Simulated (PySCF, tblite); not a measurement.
**C3H5BrSeSi: geometry, infrared bands and NMR shifts**

What infrared bands and NMR shifts should C3H5BrSeSi (`C#CC[Se][SiH2]Br`) show?

The runs use tblite 0.8.0 and PySCF 2.14.0, with density-fitted response routines of our own; the level of theory stands in each step. All values are computed, except where a source is named. Atoms count from 0, in the outputs and in this text.

## 1. Starting geometry

11 atoms, charge 0, multiplicity 1; geometry from: force field or distance geometry start.

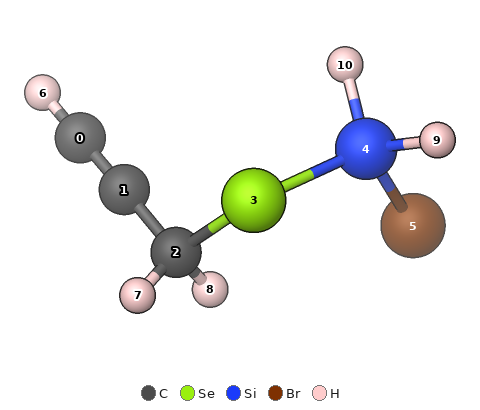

The starting geometry (carbon dark grey, selenium green, silicon blue, bromine brown, hydrogen pink), atoms numbered.

## 2. Optimising the geometry with GFN2-xTB

What the job is given:

```
{"job": {"kind": "relax", "xc": "GFN2-xTB", "basis": "xTB"}, "charge": 0, "multiplicity": 1}
C      2.572100     0.784100     0.702500
C      1.829700     0.124400    -0.034300
C      0.969600    -0.697800    -0.872400
Se    -0.606100     0.313600    -1.358100
Si    -2.215500     0.319400     0.226800
Br    -2.444700    -1.627600     1.333400
H      3.201500     1.373300     1.313200
H      1.503000    -0.969500    -1.810900
H      0.667300    -1.650700    -0.352600
H     -3.564700     0.610100    -0.339300
H     -1.906900     1.423200     1.165700
```

Started as:

```console
OMP_NUM_THREADS=1 python probes_run.py task.json out
```

This one command runs all jobs of the session in turn.

What it wrote:

```text
step      E/eV     max force
  0    -488.23362    3.678
  1    -488.05843    9.901
  2    -488.40452    0.714
  3    -488.43431    0.513
  4    -488.46266    0.409
  5    -488.47268    0.432
  6    -488.49413    0.279
  7    -488.50180    0.330
  8    -488.50905    0.344
  9    -488.51681    0.324
 10    -488.52556    0.259
 11    -488.53192    0.213
 12    -488.53595    0.185
 13    -488.53918    0.206
 14    -488.54341    0.238
 15    -488.54822    0.257
 16    -488.55230    0.209
 17    -488.55513    0.150
 18    -488.55778    0.144
 19    -488.56085    0.178
 20    -488.56415    0.248
 21    -488.56752    0.250
 22    -488.57104    0.183
 23    -488.57450    0.185
 24    -488.57784    0.256
 25    -488.58124    0.229
 26    -488.58423    0.131
 27    -488.58690    0.138
 28    -488.58936    0.132
 29    -488.59093    0.116
 30    -488.59174    0.071
 31    -488.59219    0.067
 32    -488.59253    0.063
 33    -488.59290    0.072
 34    -488.59320    0.048
 35    -488.59340    0.035
 36    -488.59353    0.036
 37    -488.59368    0.046
 38    -488.59394    0.056
 39    -488.59442    0.072
 40    -488.59518    0.089
 41    -488.59610    0.083
 42    -488.59695    0.076
 43    -488.59777    0.074
 44    -488.59868    0.089
 45    -488.59963    0.089
 46    -488.60075    0.089
 47    -488.60222    0.110
 48    -488.60427    0.150
 49    -488.60706    0.171
 50    -488.60985    0.123
 51    -488.61135    0.081
 52    -488.61208    0.082
 53    -488.61236    0.162
 54    -488.61306    0.071
 55    -488.61348    0.075
 56    -488.61424    0.047
 57    -488.61474    0.068
 58    -488.61555    0.087
 59    -488.61633    0.108
 60    -488.61728    0.083
 61    -488.61785    0.056
 62    -488.61815    0.061
 63    -488.61837    0.055
 64    -488.61860    0.049
 65    -488.61887    0.042
 66    -488.61915    0.042
 67    -488.61934    0.027
 68    -488.61943    0.020
 69    -488.61949    0.023
 70    -488.61954    0.019
 71    -488.61960    0.024
 72    -488.61966    0.046
 73    -488.61973    0.055
 74    -488.61981    0.052
 75    -488.61988    0.031
 76    -488.61991    0.009
```

Step by step: (not every step is listed) (the energy doesn't fall at every step)

```tsv
step	energy from step 0 (eV)	largest force (eV/Å)
0	0.0000	3.6780
1	0.1752	9.9008
2	-0.1709	0.7144
3	-0.2007	0.5133
4	-0.2290	0.4086
5	-0.2391	0.4318
6	-0.2605	0.2795
7	-0.2682	0.3299
8	-0.2754	0.3441
14	-0.3098	0.2378
20	-0.3305	0.2482
26	-0.3506	0.1308
32	-0.3589	0.0632
38	-0.3603	0.0562
44	-0.3651	0.0888
50	-0.3762	0.1227
56	-0.3806	0.0469
62	-0.3845	0.0613
68	-0.3858	0.0197
71	-0.3860	0.0244
72	-0.3860	0.0458
73	-0.3861	0.0554
74	-0.3862	0.0520
75	-0.3863	0.0312
76	-0.3863	0.0088
```

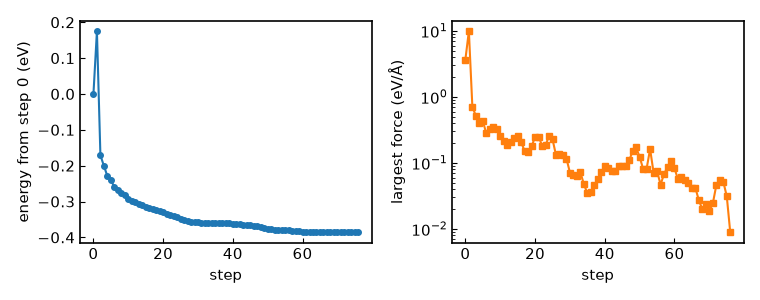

Energy and largest force along the relaxation.

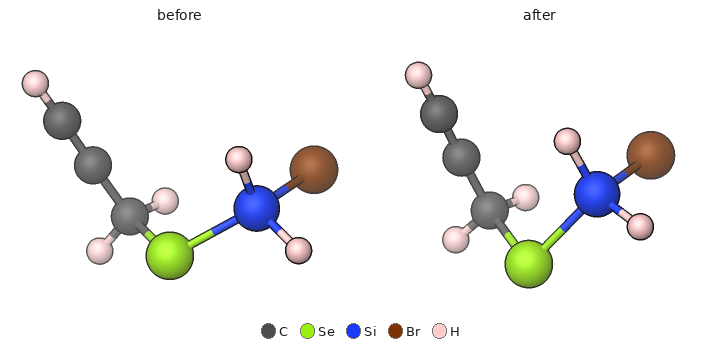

Before and after, at one scale.

Close pairs (by a distance rule), those that changed most:

```tsv
bond	before (Å)	after (Å)	change (Å)
C2–Se3	1.934	2.004	+0.070
Si4–H9	1.492	1.450	-0.042
C0–C1	1.237	1.198	-0.038
C2–H8	1.127	1.094	-0.033
Si4–Br5	2.251	2.221	-0.030
Si4–H10	1.482	1.453	-0.028
C1–C2	1.455	1.434	-0.022
C2–H7	1.113	1.092	-0.021
```

The next job starts from the end point, and lists it.

## 3. Vibrational analysis with GFN2-xTB

What the job is given:

```
{"job": {"kind": "ir", "xc": "GFN2-xTB", "basis": "xTB"}, "charge": 0, "multiplicity": 1}
C      2.057154     0.831978     0.795496
C      1.546715     0.080131     0.014188
C      0.877433    -0.774125    -0.922512
Se    -0.732601     0.118012    -1.714968
Si    -1.878674     0.413820     0.219119
Br    -2.037241    -1.516290     1.307370
H      2.542183     1.459202     1.482368
H      1.520249    -1.008008    -1.773559
H      0.533047    -1.697579    -0.448242
H     -3.231532     0.799787    -0.132759
H     -1.191308     1.295742     1.147536
```

What it wrote:

```text
mode    cm-1     km/mol
  1      21.8      1.84
  2      66.6     10.08
  3      89.3      6.60
  4     127.7      1.15
  5     161.4      0.31
  6     291.4      0.91
  7     356.9     24.84
  8     362.3      4.85
  9     433.9     36.23
 10     443.8     35.52
 11     535.6      6.05
 12     587.3     15.67
 13     637.5     20.18
 14     673.5     23.20
 15     687.0    726.35
 16     737.0    245.47
 17     820.2      2.58
 18     999.5      1.31
 19    1090.7      2.63
 20    1161.6     15.22
 21    1388.7      8.36
 22    2271.6      1.29
 23    2336.3    179.71
 24    2366.7    185.81
 25    2928.9     14.87
 26    2957.8      4.91
 27    3397.0      9.88
```

Which atoms move in the most intense modes:

```tsv
cm⁻¹	km/mol	atoms
357	24.8	Si4 64 %, Se3 20 %
434	36.2	Si4 64 %, Br5 15 %
444	35.5	H10 36 %, H9 33 %, Si4 23 %
674	23.2	H6 73 %, C2 10 %
687	726.4	H10 53 %, H9 39 %
737	245.5	H10 50 %, H9 46 %
2336	179.7	H10 97 %
2367	185.8	H9 97 %
```

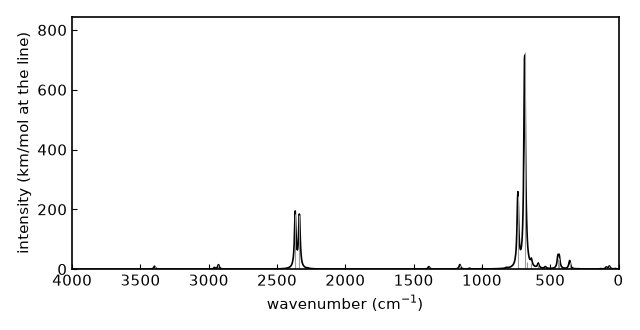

The infrared spectrum from these modes, unscaled. Lines are broadened to a width of 14 cm⁻¹ (Lorentzian).

## 4. Shielding tensors: PBE0/pcSseg-1

Settings changed since step 3:

```diff
@@ -1,2 +1,2 @@
-{"job": {"kind": "ir", "xc": "GFN2-xTB", "basis": "xTB"}, "charge": 0, "multiplicity": 1}
+{"job": {"kind": "nmr", "xc": "PBE0", "basis": "pcSseg-1"}, "charge": 0, "multiplicity": 1}
 C      2.057154     0.831978     0.795496
```

Level: GIAO PBE0/pcSseg-1 NMR shielding, non-relativistic, gas phase.

What it wrote:

```text
coarse grid: 48976 points
cycle   1  E = -5381.0693273937  dE = -1.592e+00  |g| = 9.881e-01  |ddm| = 3.565e+00
cycle   2  E = -5381.0796187956  dE = -1.029e-02  |g| = 5.584e-01  |ddm| = 9.222e-01
cycle   3  E = -5381.1095719163  dE = -2.995e-02  |g| = 1.993e-01  |ddm| = 5.473e-01
cycle   4  E = -5381.1166387742  dE = -7.067e-03  |g| = 1.079e-01  |ddm| = 2.210e-01
cycle   5  E = -5381.1193421699  dE = -2.703e-03  |g| = 1.844e-02  |ddm| = 8.105e-02
cycle   6  E = -5381.1194318858  dE = -8.972e-05  |g| = 3.518e-03  |ddm| = 2.306e-02
cycle   7  E = -5381.1194344270  dE = -2.541e-06  |g| = 9.873e-04  |ddm| = 4.484e-03
final grid: 98560 points
cycle   8  E = -5381.1193990534  dE =  5.198e-08  |g| = 1.188e-03  |ddm| = 2.865e-03
cycle   9  E = -5381.1193987434  dE =  3.100e-07  |g| = 1.607e-03  |ddm| = 2.459e-03
cycle  10  E = -5381.1193993616  dE = -6.182e-07  |g| = 3.277e-04  |ddm| = 1.530e-03
cycle  11  E = -5381.1193993882  dE = -2.665e-08  |g| = 3.776e-05  |ddm| = 2.415e-04
cycle  12  E = -5381.1193993886  dE = -3.911e-10  |g| = 8.611e-06  |ddm| = 4.998e-05
converged SCF energy = -5381.1193993886

GIAO shielding tensors (ppm)
atom      isotropic    diamagn.    paramagn.     s11        s22        s33       span
  0 C      104.130     257.476    -153.346     34.122     43.779    234.488    200.367
  1 C      102.788     264.323    -161.535     -3.531     14.129    297.767    301.298
  2 C      168.707     247.313     -78.606    154.333    169.437    182.350     28.016
  3 Se    1702.912    3000.811   -1297.899   1322.691   1655.416   2130.628    807.937
  4 Si     348.247     876.699    -528.453    258.586    386.397    399.757    141.171
  5 Br    2697.564    3125.275    -427.711   2406.379   2803.713   2882.599    476.220
  6 H       29.656      33.945      -4.289     24.342     24.977     39.650     15.309
  7 H       28.507      27.215       1.292     21.590     26.645     37.287     15.697
  8 H       27.936      28.761      -0.825     22.603     27.261     33.944     11.341
  9 H       25.839      26.737      -0.898     20.358     24.379     32.779     12.422
 10 H       25.330      28.280      -2.950     20.386     24.232     31.372     10.986
```

Wall time 53 s (1 thread of Arm Neoverse N1, shared host); peak memory 0.89 GiB.

The references, computed at this level on geometries of the same kind, shield at (ppm): 1H TMS 31.72, 13C TMS 186.9, 29Si TMS 349.2, 77Se Me2Se 1758, 79Br HBr 2622. Their shielding less the atom's gives the shift. The references are single molecules in the gas phase. Atoms listed in one row are averaged.

```tsv
atoms	environment	σ (ppm)	δ (ppm)
C1	alkyne carbon	102.8	84.1
C0	terminal alkyne carbon	104.1	82.8
C2	propargylic sp3 CH2 bonded to Se	168.7	18.2
H9, H10	hydrogen on a silicon bonded to Br, Se	25.58	6.13
H7, H8	hydrogen on a propargylic sp3 CH2 bonded to Se	28.22	3.50
H6	hydrogen on a terminal alkyne carbon	29.66	2.06
Se3	selenium bonded to C, Si	1703	55
Si4	silicon bonded to Br, Se, 2 H	348.2	0.9
Br5	bromine bonded to Si	2698	-76
```

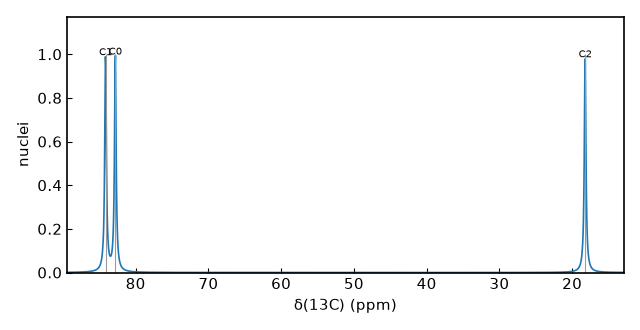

13C lines at the computed shifts, without couplings. Lines are broadened to a width of 0.26 ppm (Lorentzian).

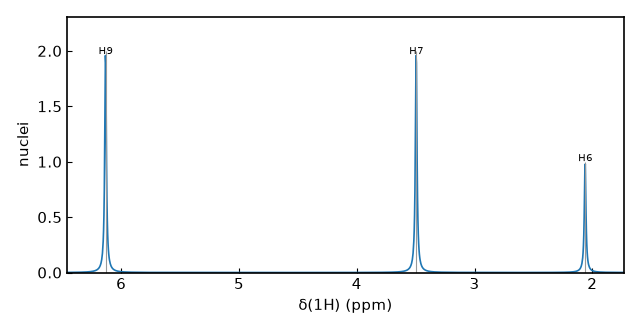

1H lines at the computed shifts, without couplings. Lines are broadened to a width of 0.02 ppm (Lorentzian).

Charges from the same density, by scheme (e):

```tsv
atoms	Mulliken	IAO	Hirshfeld	ESP fit
C0	-0.31	-0.23	-0.10	-0.59
C1	0.19	-0.03	-0.05	0.33
C2	-0.26	-0.37	-0.06	-0.68
Se3	-0.31	-0.07	-0.03	-0.03
Si4	0.72	0.59	0.28	-0.03
Br5	-0.37	-0.27	-0.11	-0.12
```

Mulliken charges:

```tsv
atom	value (e)
C0	-0.31
C1	0.19
C2	-0.26
Se3	-0.31
Si4	0.72
Br5	-0.37
H6	0.05
H7	0.19
H8	0.20
H9	-0.05
H10	-0.04
```

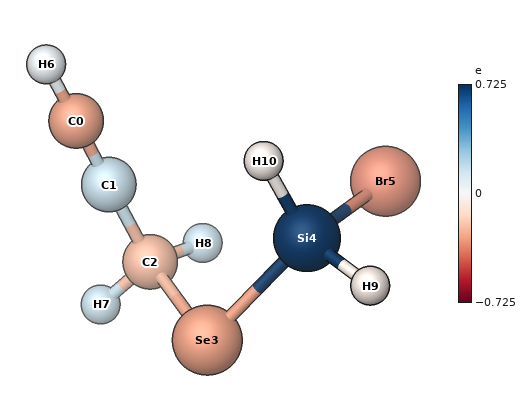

Mulliken charges, as colours on the atoms.

Mayer bond orders: C0–C1 2.54, C1–C2 1.03, C2–Se3 1.04, Se3–Si4 0.98, Si4–Br5 0.91.

## 5. Results

| quantity | value |
| --- | --- |
| strongest single infrared mode (GFN2-xTB) | 687 cm⁻¹, 726 km/mol |
| zero-point energy (GFN2-xTB) | 39.9 kcal/mol |
| 13C shifts against TMS (PBE0/pcSseg-1) | 84.1, 82.8, 18.2 ppm |
| 1H shifts against TMS (PBE0/pcSseg-1, means over atoms taken as alike) | 6.13, 3.50, 2.06 ppm |
| 77Se shifts against Me2Se (PBE0/pcSseg-1) | 55 ppm |
| 29Si shifts against TMS (PBE0/pcSseg-1) | 0.9 ppm |
| 79Br shifts against HBr (PBE0/pcSseg-1) | -76 ppm |

In words: Relaxing lowered the energy by 0.386 eV in 76 steps; the close pair that moved most is C2–Se3, from 1.934 to 2.004 Å. No mode is imaginary among the 27: a minimum at this level. The strongest single mode, at 687 cm⁻¹, moves mainly H10 and H9. Unscaled tight-binding wavenumbers are off by several per cent, some by more. Its intensities can rank the bands wrongly. At PBE0/pcSseg-1: The widest tensor belongs to Se3: span 808 ppm, with a paramagnetic part of -1298 ppm. Spin-orbit coupling is left out, which matters for shieldings and couplings at and beside the heavy atoms.
